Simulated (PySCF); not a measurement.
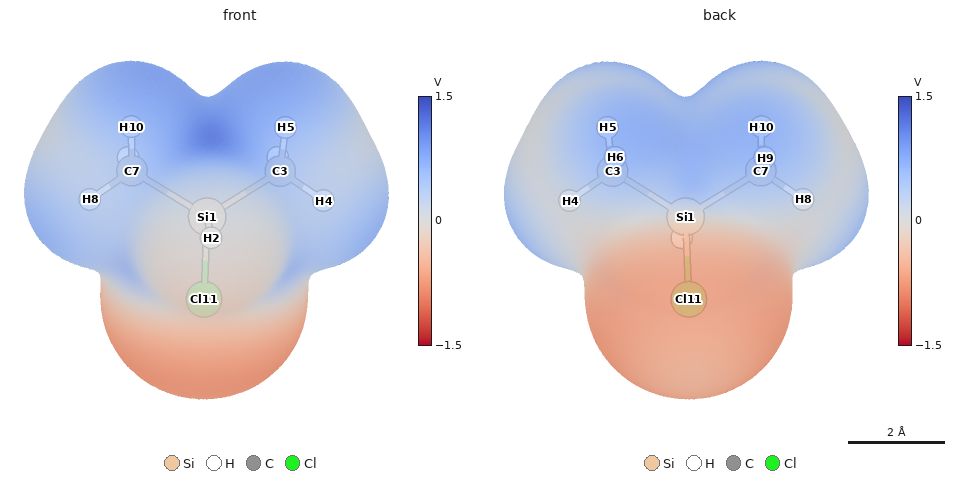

C2H7ClSi (SiHMe2Cl). The electrostatic potential painted on the density surface at 0.001 e/bohr³, seen from the front and from behind; red is negative and blue positive.

Geometry: PBE0-D3(BJ)/def2-SVP.

Method: PBE0/pcSseg-1, SCF density, gas phase, non-relativistic in PySCF 2.14.0.

```xyz
11

Si   -0.2549   -0.4651    0.4348
H    -0.3167   -0.5860    1.9214
C     1.5124   -0.5074   -0.1643
H     2.0045   -1.4406    0.1488
H     2.0887    0.3387    0.2430
H     1.5468   -0.4553   -1.2634
C    -1.1723    1.0549   -0.1439
H    -2.2186    1.0351    0.1963
H    -1.1692    1.1101   -1.2434
H    -0.6979    1.9678    0.2508
Cl   -1.2247   -2.1376   -0.3492
```

> Where is the surface potential most negative and most positive?

The most negative region (about −0.7 V, or −16 kcal/mol for a unit charge) lies over Cl11, the most positive (about +1.1 V, or +25 kcal/mol for a unit charge) over Si1.

Run time: the PBE0/pcSseg-1 NMR shielding run behind this (11 atoms in its input) took 13 s of wall time on one thread of Arm Neoverse V1, with a peak memory of 0.61 GiB. The host was shared, so the time is rough.
